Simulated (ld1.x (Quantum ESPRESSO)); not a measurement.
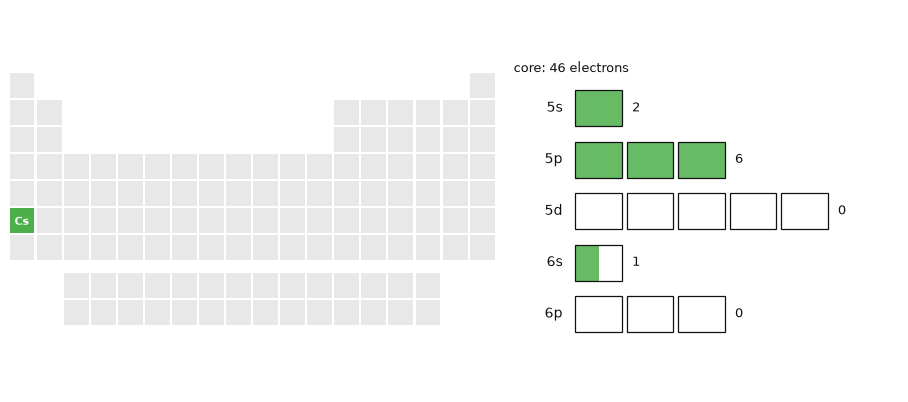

Figure 1. Left, the place of caesium in the periodic table; right, the valence shells of the reference configuration: a box for each of the 2l + 1 orbitals, shaded by the share of the shell that is filled, with the electron count at the right.

**Cs: pseudopotential generation (part 1 of 2)**

System: caesium (Cs, Z = 55), core [Kr] 4d10, reference valence 5s2 5p6 5d0 6s1 6p0, valence charge 9.
Method: TM potential, LDA (PZ), scalar-relativistic, made with ld1.x (Quantum ESPRESSO) 7.5.

**Input**
```
 &input
   title='Cs', zed=55., rel=1, dft='PZ', iswitch=3,
   config='[Xe] 5d0 6s1 6p0',
   nld=3, rlderiv=4.55, eminld=-4.0, emaxld=5.0, deld=0.02
 /
 &inputp
   pseudotype=2, tm=.true., lloc=0,
   nlcc=.false.,
   file_pseudopw='Cs.UPF', file_wfcaegen='ae.wfc', file_wfcncgen='nc.wfc', file_beta='beta', file_chi='chi'
 /
3
5P  2  1   6.00   0.00  3.55  3.55  0.0
5D  3  2   0.00   0.00  4.20  4.20  0.0
5S  1  0   2.00   0.00  2.95  2.95  0.0
 &test
   configts(1)='5s2 5p6 5d0 6s1 6p0'
 /
```

**Input of the test run**
```
 &input
   title='Cs', zed=55., rel=1, dft='PZ', iswitch=2,
   config='[Xe] 5d0 6s1 6p0'
 /
 &test
   file_pseudo='Cs.UPF', nconf=10,
   configts(1)='5s2 5p6 5d0 6s1 6p0',
   configts(2)='5s2 5p6 5d0 6s0 6p0',
   configts(3)='5s2 5p6 5d0 6s0.5 6p0',
   configts(4)='5s2 5p6 5d0 6s0 6p1',
   configts(5)='5s2 5p6 5d0.5 6s0.5 6p0',
   configts(6)='5s2 5p5 5d0 6s1 6p0',
   configts(7)='5s2 5p6 5d1 6s0 6p0',
   configts(8)='5s1 5p6 5d0 6s1 6p0',
   configts(9)='5s2 5p6 5d0 6s1 6p0', lsdts(9)=1,
   configts(10)='5s2 5p6 5d0 6s0.5 6p0', lsdts(10)=1
 /
```

Launched with:
```bash
ld1.x < Cs.in > Cs.out
```

**The program's output**
```
     Program LD1 v.7.5
     --------------------------- All-electron run ----------------------------

     Cs
     scalar relativistic calculation

     atomic number is 55.00
     dft =PZ   lsd =0 sic =0 latt =0  beta=0.20 tr2=1.0E-14
     Exchange-correlation= PZ
                           (   1   1   0   0   0   0   0)
     mesh =1251 r(mesh) = 101.25750 a.u. xmin = -7.00 dx = 0.01250
     1 Ry =  13.60569312 eV, c = 137.03599908

     n l     nl                  e(Ry)          e(Ha)          e(eV)
     1 0     1S 1( 2.00)     -2628.4307     -1314.2153    -35761.6210
     2 0     2S 1( 2.00)      -412.3731      -206.1865     -5610.6214
     2 1     2P 1( 6.00)      -370.1150      -185.0575     -5035.6709
     3 0     3S 1( 2.00)       -85.6947       -42.8473     -1165.9353
     3 1     3P 1( 6.00)       -72.0945       -36.0472      -980.8953
     4 0     4S 1( 2.00)       -16.1493        -8.0746      -219.7217
     4 1     4P 1( 6.00)       -11.7954        -5.8977      -160.4851
     3 2     3D 1(10.00)       -52.0768       -26.0384      -708.5404
     5 0     5S 1( 2.00)        -1.9768        -0.9884       -26.8959
     5 1     5P 1( 6.00)        -1.0001        -0.5000       -13.6070
     4 2     4D 1(10.00)        -5.4575        -2.7288       -74.2537
     5 2     5D 1( 0.00)        -0.0353        -0.0177        -0.4804
     6 0     6S 1( 1.00)        -0.1637        -0.0818        -2.2272
     6 1     6P 1( 0.00)        -0.0573        -0.0286        -0.7795

     final scf error:  2.7E-15 reached in  30 iterations

     Etot =  -15561.668336 Ry,   -7780.834168 Ha, -211727.283857 eV

     Ekin =   16392.361933 Ry,    8196.180967 Ha,  223029.446022 eV
     Encl =  -37670.564993 Ry,  -18835.282497 Ha, -512534.147067 eV
     Eh   =    6088.245457 Ry,    3044.122729 Ha,   82834.799348 eV
     Exc  =    -371.710733 Ry,    -185.855366 Ha,   -5057.382160 eV

     normalization and overlap integrals

     s(1S/1S) =  1.000000  <r> =   0.0261  <r2> =    0.0009  r(max) =   0.0169
     s(2S/2S) =  1.000000  <r> =   0.1122  <r2> =    0.0149  r(max) =   0.0947
     s(2P/2P) =  1.000000  <r> =   0.0982  <r2> =    0.0118  r(max) =   0.0765
     s(3S/3S) =  1.000000  <r> =   0.2995  <r2> =    0.1025  r(max) =   0.2739
     s(3P/3P) =  1.000000  <r> =   0.2973  <r2> =    0.1025  r(max) =   0.2672
     s(4S/4S) =  1.000000  <r> =   0.6950  <r2> =    0.5455  r(max) =   0.6409
     s(4P/4P) =  1.000000  <r> =   0.7399  <r2> =    0.6233  r(max) =   0.6738
     s(3D/3D) =  1.000000  <r> =   0.2737  <r2> =    0.0885  r(max) =   0.2215
     s(5S/5S) =  1.000000  <r> =   1.7364  <r2> =    3.4035  r(max) =   1.5375
     s(5P/5P) =  1.000000  <r> =   2.0885  <r2> =    4.9914  r(max) =   1.7641
     s(4D/4D) =  1.000000  <r> =   0.8374  <r2> =    0.8170  r(max) =   0.7172
     s(5D/5D) =  1.000000  <r> =   5.7582  <r2> =   42.6478  r(max) =   3.4648
     s(6S/6S) =  1.000000  <r> =   5.5395  <r2> =   34.9818  r(max) =   4.6770
     s(6P/6P) =  1.000000  <r> =   7.8264  <r2> =   70.0796  r(max) =   6.5546

     ------------------------ End of All-electron run ------------------------

     --------------------- Generating NC pseudopotential ---------------------

      Generating local pot.: lloc=0, matching radius rcloc =   2.9500

      Wfc   5P  rcut= 3.553  Using Troullier-Martins method

      Wfc   5D  rcut= 4.232  Using Troullier-Martins method

     ------------------- End of pseudopotential generation -------------------

     --------------------------- All-electron run ----------------------------

     Cs
     scalar relativistic calculation

     atomic number is 55.00
     dft =PZ   lsd =0 sic =0 latt =0  beta=0.20 tr2=1.0E-14
     Exchange-correlation= PZ
                           (   1   1   0   0   0   0   0)
     mesh =1251 r(mesh) = 101.25750 a.u. xmin = -7.00 dx = 0.01250
     1 Ry =  13.60569312 eV, c = 137.03599908

     n l     nl                  e(Ry)          e(Ha)          e(eV)
     1 0     1S 1( 2.00)     -2628.4307     -1314.2153    -35761.6210
     2 0     2S 1( 2.00)      -412.3731      -206.1865     -5610.6214
     2 1     2P 1( 6.00)      -370.1150      -185.0575     -5035.6709
     3 0     3S 1( 2.00)       -85.6947       -42.8473     -1165.9353
     3 1     3P 1( 6.00)       -72.0945       -36.0472      -980.8953
     4 0     4S 1( 2.00)       -16.1493        -8.0746      -219.7217
     4 1     4P 1( 6.00)       -11.7954        -5.8977      -160.4851
     3 2     3D 1(10.00)       -52.0768       -26.0384      -708.5404
     5 0     5S 1( 2.00)        -1.9768        -0.9884       -26.8959
     5 1     5P 1( 6.00)        -1.0001        -0.5000       -13.6070
     4 2     4D 1(10.00)        -5.4575        -2.7288       -74.2537
     5 2     5D 1( 0.00)        -0.0353        -0.0177        -0.4804
     6 0     6S 1( 1.00)        -0.1637        -0.0818        -2.2272
     6 1     6P 1( 0.00)        -0.0573        -0.0286        -0.7795

     final scf error:  2.7E-15 reached in  30 iterations

     Etot =  -15561.668336 Ry,   -7780.834168 Ha, -211727.283857 eV

     Ekin =   16392.361933 Ry,    8196.180967 Ha,  223029.446022 eV
     Encl =  -37670.564993 Ry,  -18835.282497 Ha, -512534.147067 eV
     Eh   =    6088.245457 Ry,    3044.122729 Ha,   82834.799348 eV
     Exc  =    -371.710733 Ry,    -185.855366 Ha,   -5057.382160 eV

     normalization and overlap integrals

     s(1S/1S) =  1.000000  <r> =   0.0261  <r2> =    0.0009  r(max) =   0.0169
     s(2S/2S) =  1.000000  <r> =   0.1122  <r2> =    0.0149  r(max) =   0.0947
     s(2P/2P) =  1.000000  <r> =   0.0982  <r2> =    0.0118  r(max) =   0.0765
     s(3S/3S) =  1.000000  <r> =   0.2995  <r2> =    0.1025  r(max) =   0.2739
     s(3P/3P) =  1.000000  <r> =   0.2973  <r2> =    0.1025  r(max) =   0.2672
     s(4S/4S) =  1.000000  <r> =   0.6950  <r2> =    0.5455  r(max) =   0.6409
     s(4P/4P) =  1.000000  <r> =   0.7399  <r2> =    0.6233  r(max) =   0.6738
     s(3D/3D) =  1.000000  <r> =   0.2737  <r2> =    0.0885  r(max) =   0.2215
     s(5S/5S) =  1.000000  <r> =   1.7364  <r2> =    3.4035  r(max) =   1.5375
     s(5P/5P) =  1.000000  <r> =   2.0885  <r2> =    4.9914  r(max) =   1.7641
     s(4D/4D) =  1.000000  <r> =   0.8374  <r2> =    0.8170  r(max) =   0.7172
     s(5D/5D) =  1.000000  <r> =   5.7582  <r2> =   42.6478  r(max) =   3.4648
     s(6S/6S) =  1.000000  <r> =   5.5395  <r2> =   34.9818  r(max) =   4.6770
     s(6P/6P) =  1.000000  <r> =   7.8264  <r2> =   70.0796  r(max) =   6.5546

     ------------------------ End of All-electron run ------------------------

     Computing logarithmic derivative in   4.53324

       Warning: n=2, l=1 expected 0 nodes, found 1
       Setting wfc to zero for this iteration
       (This warning will only be printed once per wavefunction)

     Computing logarithmic derivative in   4.53324
     Computing the partial wave expansion
       no projector for channel:   0
     R is outside the sphere for l=    1 j= 0.00
     R is outside the sphere for l=    2 j= 0.00

     ---------------------- Testing the pseudopotential ----------------------

     Cs
     scalar relativistic calculation

     atomic number is 55.00   valence charge is  9.00
     dft =PZ   lsd =0 sic =0 latt =0  beta=0.20 tr2=1.0E-14
     mesh =1251 r(mesh) = 101.25750 xmin = -7.00 dx = 0.01250

     n l     nl             e AE (Ry)        e PS (Ry)    De AE-PS (Ry)
     1 0     5S   1( 2.00)       -1.97681       -1.91222       -0.06459  !
     2 1     5P   1( 6.00)       -1.00010       -0.92126       -0.07884  !
     3 2     5D   1( 0.00)       -0.03531       -0.01059       -0.02472  !
     2 0     6S   1( 1.00)       -0.16370       -0.15912       -0.00457
     3 1     6P   1( 0.00)       -0.05729       -0.01719       -0.04011  !

     eps = 9.6E-15  iter = 14

     Etot =  -15561.668336 Ry,   -7780.834168 Ha, -211727.283857 eV
     Etotps =   -41.232643 Ry,     -20.616322 Ha,    -560.998690 eV

     Ekin =       9.887981 Ry,       4.943990 Ha,     134.532835 eV
     Encl =     -78.661179 Ry,     -39.330590 Ha,   -1070.239864 eV
     Ehrt =      33.618432 Ry,      16.809216 Ha,     457.402067 eV
     Ecxc =      -6.201047 Ry,      -3.100524 Ha,     -84.369545 eV
     Epseu=       0.123170 Ry,       0.061585 Ha,       1.675817 eV

     ---------------------- End of pseudopotential test ----------------------
```

**Output of the test run (extracts)**
```
     ---------------------- Testing the pseudopotential ----------------------

     Cs
     scalar relativistic calculation

     atomic number is 55.00   valence charge is  9.00
     dft =PZ   lsd =0 sic =0 latt =0  beta=0.20 tr2=1.0E-14
     mesh =1251 r(mesh) = 101.25750 xmin = -7.00 dx = 0.01250

     n l     nl             e AE (Ry)        e PS (Ry)    De AE-PS (Ry)
     1 0     5S   1( 2.00)       -1.97681       -1.91222       -0.06459  !
     2 1     5P   1( 6.00)       -1.00010       -0.92126       -0.07884  !
     3 2     5D   1( 0.00)       -0.03531       -0.01059       -0.02472  !
     2 0     6S   1( 1.00)       -0.16370       -0.15912       -0.00457
     3 1     6P   1( 0.00)       -0.05729       -0.01719       -0.04011  !

     eps = 9.7E-15  iter = 14

     Etot =  -15561.668336 Ry,   -7780.834168 Ha, -211727.283857 eV
     Etotps =   -41.232643 Ry,     -20.616322 Ha,    -560.998690 eV

     Ekin =       9.887981 Ry,       4.943990 Ha,     134.532835 eV
     Encl =     -78.661179 Ry,     -39.330590 Ha,   -1070.239864 eV
     Ehrt =      33.618432 Ry,      16.809216 Ha,     457.402067 eV
     Ecxc =      -6.201047 Ry,      -3.100524 Ha,     -84.369545 eV
     Epseu=       0.123170 Ry,       0.061585 Ha,       1.675817 eV

     ---------------------- End of pseudopotential test ----------------------

     ---------------------- Testing the pseudopotential ----------------------

     Cs
     scalar relativistic calculation

     atomic number is 55.00   valence charge is  9.00
     dft =PZ   lsd =0 sic =0 latt =0  beta=0.20 tr2=1.0E-14
     mesh =1251 r(mesh) = 101.25750 xmin = -7.00 dx = 0.01250

     n l     nl             e AE (Ry)        e PS (Ry)    De AE-PS (Ry)
     1 0     5S   1( 2.00)       -2.36525       -2.36741        0.00216
     2 1     5P   1( 6.00)       -1.38411       -1.36444       -0.01967  !
     3 2     5D   1( 0.00)       -0.32893       -0.29204       -0.03689  !
     2 0     6S   1( 0.00)       -0.41523       -0.47868        0.06345  !
     3 1     6P   1( 0.00)       -0.24562       -0.21652       -0.02909  !

     eps = 1.7E-15  iter = 10

     Etot =  -15561.374398 Ry,   -7780.687199 Ha, -211723.284637 eV
     Etotps =   -40.915459 Ry,     -20.457730 Ha,    -556.683186 eV
     dEtot_ae =       0.293937 Ry
     dEtot_ps =       0.317184 Ry,   Delta E=      -0.023246 Ry

     Ekin =       9.694018 Ry,       4.847009 Ha,     131.893833 eV
     Encl =     -74.606700 Ry,     -37.303350 Ha,   -1015.075870 eV
     Ehrt =      29.809618 Ry,      14.904809 Ha,     405.580517 eV
     Ecxc =      -5.931010 Ry,      -2.965505 Ha,     -80.695503 eV
     Epseu=       0.118615 Ry,       0.059307 Ha,       1.613838 eV

     ---------------------- End of pseudopotential test ----------------------

     ---------------------- Testing the pseudopotential ----------------------

     Cs
     scalar relativistic calculation

     atomic number is 55.00   valence charge is  9.00
     dft =PZ   lsd =0 sic =0 latt =0  beta=0.20 tr2=1.0E-14
     mesh =1251 r(mesh) = 101.25750 xmin = -7.00 dx = 0.01250

     n l     nl             e AE (Ry)        e PS (Ry)    De AE-PS (Ry)
     1 0     5S   1( 2.00)       -2.15938       -2.12461       -0.03477  !
     2 1     5P   1( 6.00)       -1.18106       -1.12917       -0.05189  !
     3 2     5D   1( 0.00)       -0.17554       -0.12302       -0.05251  !
     2 0     6S   1( 0.50)       -0.29471       -0.31583        0.02112  !
     3 1     6P   1( 0.00)       -0.16225       -0.11571       -0.04654  !

     eps = 2.4E-16  iter = 12

     Etot =  -15561.554070 Ry,   -7780.777035 Ha, -211725.729192 eV
     Etotps =   -41.114475 Ry,     -20.557238 Ha,    -559.390931 eV
     dEtot_ae =       0.114266 Ry
     dEtot_ps =       0.118168 Ry,   Delta E=      -0.003902 Ry

     Ekin =       9.815758 Ry,       4.907879 Ha,     133.550196 eV
     Encl =     -76.769878 Ry,     -38.384939 Ha,   -1044.507404 eV
     Ehrt =      31.790552 Ry,      15.895276 Ha,     432.532498 eV
     Ecxc =      -6.072472 Ry,      -3.036236 Ha,     -82.620186 eV
     Epseu=       0.121564 Ry,       0.060782 Ha,       1.653964 eV

     ---------------------- End of pseudopotential test ----------------------

     ---------------------- Testing the pseudopotential ----------------------

     Cs
     scalar relativistic calculation

     atomic number is 55.00   valence charge is  9.00
     dft =PZ   lsd =0 sic =0 latt =0  beta=0.20 tr2=1.0E-14
     mesh =1251 r(mesh) = 101.25750 xmin = -7.00 dx = 0.01250

     n l     nl             e AE (Ry)        e PS (Ry)    De AE-PS (Ry)
     1 0     5S   1( 2.00)       -2.07090       -2.05973       -0.01117  !
     2 1     5P   1( 6.00)       -1.09165       -1.05872       -0.03292  !
     3 2     5D   1( 0.00)       -0.08964       -0.04756       -0.04208  !
     2 0     6S   1( 0.00)       -0.20902       -0.23527        0.02625  !
     3 1     6P   1( 1.00)       -0.09723       -0.05897       -0.03825  !

     eps = 9.2E-15  iter = 12

     Etot =  -15561.559859 Ry,   -7780.779930 Ha, -211725.807957 eV
     Etotps =   -41.068097 Ry,     -20.534048 Ha,    -558.759920 eV
     dEtot_ae =       0.108477 Ry
     dEtot_ps =       0.164547 Ry,   Delta E=      -0.056070 Ry

     Ekin =       9.843636 Ry,       4.921818 Ha,     133.929485 eV
     Encl =     -77.350542 Ry,     -38.675271 Ha,   -1052.407737 eV
     Ehrt =      32.396863 Ry,      16.198432 Ha,     440.781777 eV
     Ecxc =      -6.077265 Ry,      -3.038633 Ha,     -82.685407 eV
     Epseu=       0.119212 Ry,       0.059606 Ha,       1.621963 eV

     ---------------------- End of pseudopotential test ----------------------

     ---------------------- Testing the pseudopotential ----------------------

     Cs
     scalar relativistic calculation

     atomic number is 55.00   valence charge is  9.00
     dft =PZ   lsd =0 sic =0 latt =0  beta=0.20 tr2=1.0E-14
     mesh =1251 r(mesh) = 101.25750 xmin = -7.00 dx = 0.01250

     n l     nl             e AE (Ry)        e PS (Ry)    De AE-PS (Ry)
     1 0     5S   1( 2.00)       -1.97606       -2.36741        0.39135  !
     2 1     5P   1( 6.00)       -1.00024       -1.36444        0.36421  !
     3 2     5D   1( 0.50)       -0.03947       -0.00000       -0.03947  !
     2 0     6S   1( 0.50)       -0.16610       -0.00000       -0.16610  !
     3 1     6P   1( 0.00)       -0.06372       -0.06630        0.00258

     eps = 6.0E-15  iter =116

     Etot =  -15561.604612 Ry,   -7780.802306 Ha, -211726.416851 eV
     Etotps =   -40.915459 Ry,     -20.457729 Ha,    -556.683173 eV
     dEtot_ae =       0.063724 Ry
     dEtot_ps =       0.317185 Ry,   Delta E=      -0.253461 Ry

     Ekin =       9.694019 Ry,       4.847009 Ha,     131.893844 eV
     Encl =     -74.606700 Ry,     -37.303350 Ha,   -1015.075868 eV
     Ehrt =      29.809618 Ry,      14.904809 Ha,     405.580516 eV
     Ecxc =      -5.931010 Ry,      -2.965505 Ha,     -80.695503 eV
     Epseu=       0.118615 Ry,       0.059307 Ha,       1.613837 eV

     ---------------------- End of pseudopotential test ----------------------

     ---------------------- Testing the pseudopotential ----------------------

     Cs
     scalar relativistic calculation

     atomic number is 55.00   valence charge is  9.00
     dft =PZ   lsd =0 sic =0 latt =0  beta=0.20 tr2=1.0E-14
     mesh =1251 r(mesh) = 101.25750 xmin = -7.00 dx = 0.01250

     n l     nl             e AE (Ry)        e PS (Ry)    De AE-PS (Ry)
     1 0     5S   1( 2.00)       -2.67711       -2.60393       -0.07318  !
     2 1     5P   1( 5.00)       -1.66153       -1.57456       -0.08697  !
     3 2     5D   1( 0.00)       -0.50883       -0.42478       -0.08404  !
     2 0     6S   1( 1.00)       -0.55658       -0.60697        0.05038  !
     3 1     6P   1( 0.00)       -0.36751       -0.30756       -0.05995  !

     eps = 1.5E-15  iter = 12

     Etot =  -15560.346030 Ry,   -7780.173015 Ha, -211709.292970 eV
     Etotps =   -39.991819 Ry,     -19.995909 Ha,    -544.116414 eV
     dEtot_ae =       1.322306 Ry
     dEtot_ps =       1.240824 Ry,   Delta E=       0.081481 Ry

     Ekin =       9.410971 Ry,       4.705485 Ha,     128.042780 eV
     Encl =     -71.932198 Ry,     -35.966099 Ha,    -978.687409 eV
     Ehrt =      28.005272 Ry,      14.002636 Ha,     381.031130 eV
     Ecxc =      -5.561853 Ry,      -2.780927 Ha,     -75.672870 eV
     Epseu=       0.085990 Ry,       0.042995 Ha,       1.169954 eV

     ---------------------- End of pseudopotential test ----------------------

     ---------------------- Testing the pseudopotential ----------------------

     Cs
     scalar relativistic calculation

     atomic number is 55.00   valence charge is  9.00
     dft =PZ   lsd =0 sic =0 latt =0  beta=0.20 tr2=1.0E-14
     mesh =1251 r(mesh) = 101.25750 xmin = -7.00 dx = 0.01250

     n l     nl             e AE (Ry)        e PS (Ry)    De AE-PS (Ry)
     1 0     5S   1( 2.00)       -1.98111       -1.97700       -0.00411
     2 1     5P   1( 6.00)       -1.00599       -0.97924       -0.02675  !
     3 2     5D   1( 1.00)       -0.04558       -0.00725       -0.03833  !
     2 0     6S   1( 0.00)       -0.17016       -0.19258        0.02241  !
     3 1     6P   1( 0.00)       -0.07046       -0.03261       -0.03785  !

     eps = 8.7E-15  iter = 36

     Etot =  -15561.541833 Ry,   -7780.770916 Ha, -211725.562699 eV
     Etotps =   -41.048214 Ry,     -20.524107 Ha,    -558.489407 eV
     dEtot_ae =       0.126503 Ry
     dEtot_ps =       0.184429 Ry,   Delta E=      -0.057926 Ry

     Ekin =      10.002711 Ry,       5.001355 Ha,     136.093815 eV
     Encl =     -78.148663 Ry,     -39.074331 Ha,   -1063.266724 eV
     Ehrt =      33.095996 Ry,      16.547998 Ha,     450.293960 eV
     Ecxc =      -6.159507 Ry,      -3.079753 Ha,     -83.804361 eV
     Epseu=       0.161249 Ry,       0.080624 Ha,       2.193904 eV

     ---------------------- End of pseudopotential test ----------------------
```

(Continued in part 2.) Outcome of the run: generated; the Bessel test doesn't meet the 5p level; the pseudo-atom misses its reference levels by up to 1.07 eV (5p); ld1.x warns of wrong node counts.

Timing: the run behind this took 3.7 s (wall time) on one thread (processor not recorded).
